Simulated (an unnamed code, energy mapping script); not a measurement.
## CrP2S7 monolayer: energy mapping under LDA+U (2.98 eV)

How strongly do the moments of CrP2S7 monolayer couple under LDA+U (2.98 eV)? The plan is to run several orders and fit a Heisenberg model.

Program: the unnamed code. Level of theory: LDA with U = 2.98 eV on Cr d, ortho-atomic projectors; plane waves, U on orthogonalised atomic orbitals unless named otherwise, collinear spin, no spin–orbit coupling. Results are calculated unless marked as measured.

## (1) Starting point

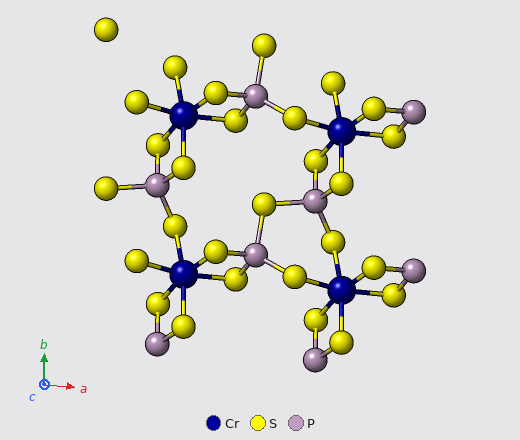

The cell as given, from above (chromium blue, sulfur yellow, phosphorus pink). 2×2×1 cells are drawn. Bonds to atoms that aren't drawn are left out.

The cell holds 10 atoms: 1 Cr, 7 S and 2 P. Cell: a = 6.393 Å, b = 6.393 Å, c = 18.520 Å, α = 90.0°, β = 90.0°, γ = 95.7°. It derives from CrP2S7. one layer cut from the bulk crystal, unrelaxed, 15 A of vacuum. Vacuum lies along c.

The cell comes from a database of computed structures, and need not be the one that the compound takes in experiment.

A Hubbard U penalises fractional filling of the shell. It raises the cost of virtual hops to the neighbours, so couplings that rest on such hops usually weaken.

## (2) A first run with parallel moments

One run in the crystal's own cell, under LDA with U = 3.68 eV on Cr d, ortho-atomic projectors, shows which elements keep a moment. Transition or f elements with 0.3 μB or more enter the spin model; moments induced on other atoms do not.

input.yaml reads:

```yaml
crystal:
  lattice:
    - [6.392835054, 5.0e-09, 0.0]
    - [-0.640413, 6.360676946, 0.0]
    - [0.0, 0.0, 18.519958]
  atoms:
    - { symbol: Cr, position: [0.506891, 0.493109, 0.5], spin: 3.0 }
    - { symbol: S, position: [0.505147, 0.164364, 0.559537] }
    - { symbol: S, position: [0.209527, 0.547989, 0.576631] }
    - { symbol: S, position: [0.343746, 0.289627, 0.404969] }
    - { symbol: S, position: [0.710373, 0.656254, 0.595031] }
    - { symbol: S, position: [0.452011, 0.790473, 0.423369] }
    - { symbol: S, position: [0.835636, 0.494853, 0.440463] }
    - { symbol: P, position: [0.962503, 0.660889, 0.52683] }
    - { symbol: S, position: [0.015556, 0.984444, 0.5] }
    - { symbol: P, position: [0.339111, 0.037497, 0.47317] }
magnetization:
  spin_polarized: true
kpoints:
  mp_grid: { grid: [4, 4, 1] }
hamiltonian:
  xc: lda
  hubbard:
    sites: [{ species: Cr, l: d, u_eff: 3.68 }]
    projectors: ortho-atomic
scf:
  occupations: { method: fermi_dirac, width: 0.05 }
output:
  eigenvalues: true
```

Launch:

```console
$ dft run input.yaml --threads 4 --pin off --max-ram 8192MiB --backend cpu --events-out ev --progress --plain --runs-dir out
```

Numbers of over 12 decimals in the logs are rounded to 6 here.

The log of the run:

```text
Engine: dft, aarch64-unknown-linux-gnu
Pseudopotentials: kind: paw
Pseudopotential: Cr, paw, valence charge 14, recommended cutoff 420 eV (normal), Cr.paw
Pseudopotential: S, paw, valence charge 6, recommended cutoff 420 eV (normal), S.paw
Pseudopotential: P, paw, valence charge 5, recommended cutoff 420 eV (normal), P.paw
Functional definition: SPW92
  exchange = slater_x
  correlation = pw_c
Crystal: 10 atoms, lattice volume = 753.073 Å³
Basis set: ecut = 420 eV, 14729 PW (Γ)
Bands: 45, of which v1, the nominal top of the filled ones, is band 33 counted from 1 (32 counted from 0)
Symmetry: 2 space group operations
Space group: C2 (ITA 5), of the structure as read, at distance tolerance 9.1e-5 Å
Magnetic group: BNS 5.13 (UNI 20), of the structure as read, at distance tolerance 9.1e-5 Å
k-points: 7 of 16 (time reversal used)
Non-local potential: Cr, projectors of the file, l = 0: 3, l = 1: 2, l = 2: 3, l = 3: 1
Non-local potential: S, projectors of the file, l = 0: 2, l = 1: 2, l = 2: 2
Non-local potential: P, projectors of the file, l = 0: 2, l = 1: 2, l = 2: 2
PAW form: soft (Blöchl's): semilocal exchange-correlation on the pseudo side does not see the compensation charge
PAW frozen core: Cr, regenerated for the run's functional, and the local potential with it (the file was generated under x = pbe(κ = 0.804, μ = 0.219515), c = pbe(β = 0.066725))
PAW frozen core: S, regenerated for the run's functional, and the local potential with it (the file was generated under x = pbe(κ = 0.804, μ = 0.219515), c = pbe(β = 0.066725))
PAW frozen core: P, regenerated for the run's functional, and the local potential with it (the file was generated under x = pbe(κ = 0.804, μ = 0.219515), c = pbe(β = 0.066725))
PAW one-centre angular grid: Cr, 590 points (default); XC on 64 Gauss nodes
PAW one-centre angular grid: S, 110 points (default); XC on 64 Gauss nodes
PAW one-centre angular grid: P, 110 points (default); XC on 64 Gauss nodes
Initial density: superposition of atomic densities (neutral atoms: chi_scale 0, normalization atom)
Starting moments: Σ|m| = 3 μB on 1 of 10 sites
Initial wavefunctions: pseudopotential atomic-orbital guess
Functional: x = slater, c = lda
SCF iter   1: F=—  HF=-10864.227141 eV  |F-HF|=—  |Δ(HF+E_count)|=         —  Δρ=3.86e-2 (↑3.86e-2 ↓1.65e-2)  dr2=2.53e1  dr2_m=1.50e0  M=2.000 μB ∫|m|=2.755 μB  β_m=0.30  ethr=3.10e-3  ⟨swp⟩=12.0  Hψ=3594  notcnv=0  defer=1
preconditioner: auto → none  [metal: Δε(μ)=0.067 eV  Ē_g=9.821 eV  σ=0.050 eV  W_gap=0.32  n_scr=74 (ndim 8)  ℏωp=10.3 eV  f_vac=0.654  D(μ)=4.27/eV (n_scr^D=8)  sad-step TF]
[...]
iter 23 met the thresholds in force, and the SCF goes on: an eigenvalue changes by 1.27 meV, over its tolerance of 1.00 meV (output.eigenvalues, Limitations)
SCF iter  23: F=-10860.926375 eV  HF=-10860.926375 eV  |F-HF|=1.03e-9  |Δ(HF+E_count)|=  4.64e-10  Δρ=2.17e-7 (↑2.17e-7 ↓6.57e-8)  dr2=1.21e-9  dr2_m=6.39e-11  M=2.007 μB ∫|m|=4.351 μB  β_m=1.00  ethr=4.23e-12  ⟨swp⟩=1.1  Hψ=1514  notcnv=0  κ⁻¹=9.5e-4(r=3)
SCF iter  24: F=-10860.926375 eV  HF=-10860.926375 eV  |F-HF|=2.26e-10  |Δ(HF+E_count)|=  7.82e-11  Δρ=1.08e-7 (↑1.08e-7 ↓4.01e-8)  dr2=2.49e-10  dr2_m=1.54e-11  M=2.007 μB ∫|m|=4.351 μB  ethr=1.83e-12  ⟨swp⟩=1.1  Hψ=1525  notcnv=0
SCF 1 converged in 24 iterations: F = -10860.926375 eV  dr2 = 2.49e-10
[...]
SCF converged after 24 iterations
an eigenvalue changed by more than its tolerance at an iteration that met the thresholds in force, so the SCF went on 4 times, its first undamped step at iteration 20: the last check found none over its tolerance
Magnetization: 2.0070 μB (34.0035 up, 31.9965 down)
Absolute magnetization: 4.3496 μB (∫|ρ↑−ρ↓|, with the PAW one-centre terms)
Spin contamination: 0.8862 ħ² per cell (⟨S²⟩ above its minimum at these occupations)
Per-site moments (μB) at R_I (Å): [(2.747113, 0.976640), (-0.122919, 0.842390), (-0.086022, 0.834613), (-0.088324, 0.843828), (-0.088324, 0.843828), (-0.086022, 0.834613), (-0.122919, 0.842390), (0.011409, 0.834613), (-0.040145, 0.875025), (0.011409, 0.834613)]
Free energy (F): -10860.926375 eV
Harris-Foulkes:  -10860.926375 eV  (|F-HF|=2.26e-10)
Internal energy: -10860.889868 eV  (E = F + TS)
E sigma→0 (E₀):  -10860.908121 eV
Entropy (-TS):   -0.036507 eV (-3.651 meV/atom)
Fermi energy:    -3.360188 eV
--- Per-component energies (eV) ---
  E_band       = -930.827752
  E_kinetic    = 1233.634948
  E_local      = -21907.191264  (includes V_loc(G=0)·N_el)
  E_nonlocal   = 361.344635
  E_hartree    = 10294.916049
  E_xc         = -930.448715
  E_vxc        = -908.096928  (∫ρ·V_xc dr)
  E_hubbard    = 2.321023  (on-site DFT+U / exact-exchange correction)
  E_vhub       = -4.154739  (the Hubbard potential's part of the band-sum identity)
  E_paw        = -6203.576865  (= ΣΔE_a)
  E_vpaw       = -296.197128  (= ΣTr[D̂ρ^β])
  E_aug_tail   = 0.000375  (compensation charges beyond the density's cutoff)
  E_ewald      = 6286.437737
  E_core_change = 1.672210  (= ΣΔE_core)
  E_smearing   = -0.036507  (= −TS)
  E_closure    = 0.000000  (closes the sum)
  Σ components = -10860.926375   (vs F -10860.926375, Δ=0.00e0)
--- Band table (eV; the first three rows and the last of 14) ---
  k-point 0 ↑: bands = [... 29 lower, -4.0408, -3.9085, -3.7936, -3.7659, -3.3067, -3.2549, -1.2633, -1.0171, ... 8 higher]
  k-point 1 ↑: bands = [... 29 lower, -4.1433, -3.9641, -3.8521, -3.7081, -3.4497, -3.2299, -1.4846, -1.0239, ... 8 higher]
  k-point 2 ↑: bands = [... 29 lower, -4.2334, -4.0221, -3.7342, -3.7300, -3.5250, -3.1926, -1.6982, -1.0234, ... 8 higher]
  k-point 6 ↓: bands = [... 29 lower, -3.8537, -3.8111, -3.7517, -0.7644, -0.4254, -0.0109, 0.0547, 0.1425, ... 8 higher]
Occupation matrices written to <dir>
```

Wall time 26 s (4 threads of Arm Neoverse V2, shared host); peak memory 1.3 GiB; 1.7 min of CPU time.

Reading the cycles: dr2 is the Hartree energy of the density residual (eV), the measure of convergence; HF is the Harris–Foulkes estimate of the energy, which meets the free energy F at convergence.

Spin moment in the sphere by atom:

| atom | spin moment in the sphere (μB) |
| --- | --- |
| Cr1 | 2.75 |
| S2 | -0.12 |
| S3 | -0.09 |
| S4 | -0.09 |
| S5 | -0.09 |
| S6 | -0.09 |
| S7 | -0.12 |
| P8 | 0.01 |
| S9 | -0.04 |
| P10 | 0.01 |

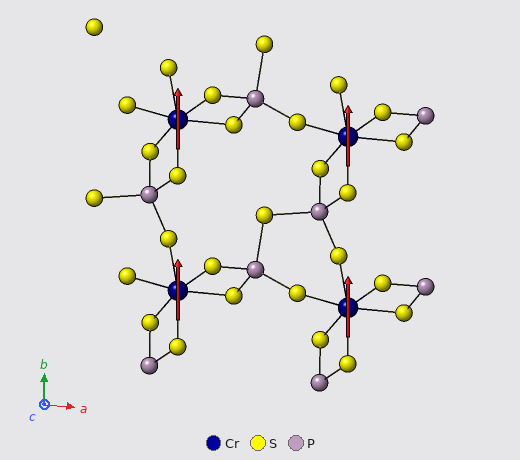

Spin moment in the sphere as arrows, the longest 2.75 μB. Up and down stand for the sign. Arrows give size and sign along the axis of quantisation, drawn up and down the page. Bonds to atoms that aren't drawn are left out. 2×2×1 cells are drawn.

The run ends ferromagnetic; Cr carries the moments.

## (3) Seed run in the crystal's own cell

A corrected shell can settle in several orbital fillings. One parallel run, with an occupation width a fifth wider than the orders use, therefore is to supply the occupation matrices. All orders start from them.

input.yaml, as its differences from that of step 2:

```diff
@@ -19,3 +19,3 @@
 kpoints:
-  mp_grid: { grid: [4, 4, 1] }
+  mp_grid: { grid: [7, 7, 1] }
 hamiltonian:
@@ -23,6 +23,6 @@
   hubbard:
-    sites: [{ species: Cr, l: d, u_eff: 3.68 }]
+    sites: [{ species: Cr, l: d, u_eff: 2.98 }]
     projectors: ortho-atomic
 scf:
-  occupations: { method: fermi_dirac, width: 0.05 }
+  occupations: { method: fermi_dirac, width: 0.084 }
 output:
```

The log of the run:

```text
[...]
Crystal: 10 atoms, lattice volume = 753.073 Å³
Basis set: ecut = 420 eV, 14729 PW (Γ)
Bands: 45, of which v1, the nominal top of the filled ones, is band 33 counted from 1 (32 counted from 0)
Symmetry: 2 space group operations
[...]
k-points: 16 of 49 (time reversal used)
[...]
Starting moments: Σ|m| = 3 μB on 1 of 10 sites
[...]
SCF iter   1: F=—  HF=-10864.964254 eV  |F-HF|=—  |Δ(HF+E_count)|=         —  Δρ=4.00e-2 (↑4.00e-2 ↓1.62e-2)  dr2=2.66e1  dr2_m=1.67e0  M=2.000 μB ∫|m|=2.609 μB  β_m=0.30  ethr=3.10e-3  ⟨swp⟩=11.1  Hψ=8190  notcnv=0
[...]
SCF iter  20: F=-10861.414329 eV  HF=-10861.414329 eV  |F-HF|=1.75e-10  |Δ(HF+E_count)|=  5.98e-10  Δρ=2.81e-7 (↑2.81e-7 ↓1.38e-7)  dr2=7.95e-10  dr2_m=2.27e-10  M=2.051 μB ∫|m|=4.079 μB  ethr=2.11e-11  ⟨swp⟩=1.0  Hψ=3393  notcnv=0
SCF 1 converged in 20 iterations: F = -10861.414329 eV  dr2 = 7.95e-10
[...]
SCF converged after 20 iterations
[...]
Magnetization: 2.0512 μB (34.0256 up, 31.9744 down)
Absolute magnetization: 4.0779 μB (∫|ρ↑−ρ↓|, with the PAW one-centre terms)
[...]
Per-site moments (μB) at R_I (Å): [(2.649285, 0.976640), (-0.105879, 0.842390), (-0.073529, 0.834613), (-0.080100, 0.843828), (-0.080100, 0.843828), (-0.073529, 0.834613), (-0.105879, 0.842390), (0.011486, 0.834613), (-0.031570, 0.875025), (0.011486, 0.834613)]
Free energy (F): -10861.414329 eV
[...]
Internal energy: -10861.310025 eV  (E = F + TS)
E sigma→0 (E₀):  -10861.362177 eV
Entropy (-TS):   -0.104304 eV (-10.430 meV/atom)
Fermi energy:    -3.315910 eV
[...]
--- Band table (eV; the first three rows and the last of 32) ---
  k-point 0 ↑: bands = [... 29 lower, -3.9998, -3.9054, -3.7867, -3.7613, -3.2617, -3.2382, -1.2355, -0.9898, ... 8 higher]
  k-point 1 ↑: bands = [... 29 lower, -4.0140, -3.9467, -3.8386, -3.7114, -3.3339, -3.2161, -1.3184, -0.9937, ... 8 higher]
  k-point 2 ↑: bands = [... 29 lower, -4.1844, -3.9487, -3.8110, -3.6720, -3.4316, -3.1884, -1.5013, -0.9972, ... 8 higher]
  k-point 15 ↓: bands = [... 29 lower, -3.9075, -3.7831, -3.7236, -0.7837, -0.6142, -0.3008, -0.1261, -0.0714, ... 8 higher]
Occupation matrices written to <dir>
```

Run time: 54 s. Hardware: 4 threads; peak memory 1.7 GiB.

Numbers from this step:

- final state: ferromagnetic
- electrons in the corrected shells: 4.796 e
- largest moment: 2.649 μB

[end of part 1 of 3]

[Logs and program files are shortened in this print: banners, set-up blocks, solver, clock and traceback lines can be left out without a mark of their own.]

[Logs are printed without paths, hosts, clocks, repeated set-up lines and the standing remarks that a program may print on its own settings, such as how far it seeks lower states.]

[Hosts, paths, dates, database ids (printed as entryN), source tags and the programs' standing remarks are cut or masked in the printed files.]

[Where a cell is said to come from a database of computed structures, the database is the Materials Project.]
